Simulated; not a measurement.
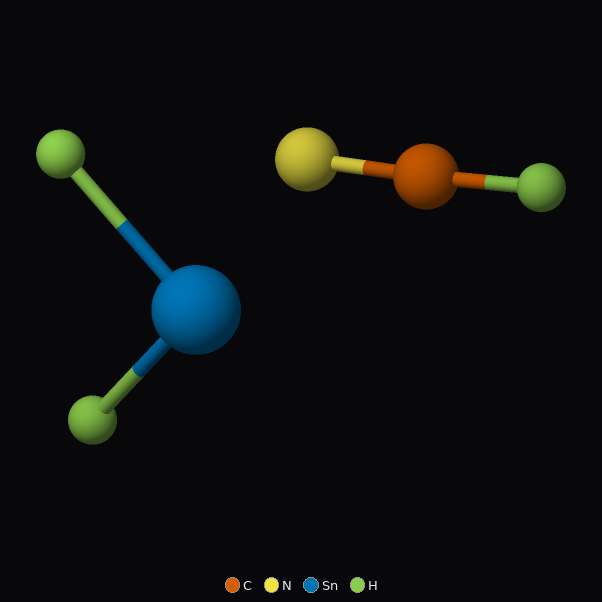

Starting geometry of the run.

The calculation was set up as follows.

```yaml
crystal:
  periodic: [false, false, false]
  atoms:
    - {symbol: C, position_ang: [-0.129076, -1.564608, 0.090631]}
    - {symbol: N, position_ang: [-1.054896, -0.896813, -0.065707]}
    - {symbol: Sn, position_ang: [0.866499, 1.136157, 0.007666]}
    - {symbol: H, position_ang: [0.675597, -2.256356, 0.234715]}
    - {symbol: H, position_ang: [-0.011062, 1.665761, -1.424956]}
    - {symbol: H, position_ang: [-0.304960, 1.851958, 1.111450]}
basis:
  gaussian: {orbitals: def2-SVP}
hamiltonian: {xc: {name: revPBE}}
md: {timestep: 2 fs, n_steps: 20, ensemble: nve, temperature: 300, initial_velocities: maxwell_boltzmann, seed: 975}
```

It was started with:

```sh
dft run in.yaml --threads 2 --pin off --events-out ev --progress --plain --max-ram 4352MiB
```

Output (its end):

```
mean field -8403.66502255 eV, -308.8289933700 hartree, gradient 2.3e-5 eV, S^2 0.000000; 1 other end points of the search recorded, 0 dependent functions left out
the calculation of the forces begins
reference -8403.66506451 eV, -308.8289949119 hartree; 19, 19 occupied and 50, 50 virtual orbitals, 795 factors
md step    20: t =    40.00 fs  T =   196.5 K  F+E_penalty+E_count = -8403.66502255 eV  E_kin = 0.101611 eV  conserved = -8403.56341201 eV  (28 SCF iters)
Total energy: -8403.66506451 eV, -308.8289949119 hartree
Atom 0 at    -0.055086    -1.489056     0.021273 Å, force    -0.774016     0.203072     0.531681 eV/Å
Atom 1 at    -1.092957    -0.876949    -0.010134 Å, force     1.837193    -1.160930    -0.119974 eV/Å
Atom 2 at     0.860589     1.126280     0.011720 Å, force     0.602344    -0.414147     0.114306 eV/Å
Atom 3 at     0.761396    -2.271484     0.177864 Å, force    -1.101764     1.050271    -0.354580 eV/Å
Atom 4 at     0.242942     1.442120    -1.604748 Å, force    -0.235358     0.177927    -0.242350 eV/Å
Atom 5 at    -0.301561     2.077595     0.924886 Å, force    -0.328399     0.143807     0.070917 eV/Å
Dipole moment:     0.390578    -0.499693     0.080379 e Å
```

The run converged.

Cost: the calculation behind this (6 atoms in its input) took 18 s on 2 threads of Arm Neoverse V1. The host was shared with other jobs. The program was a development build.
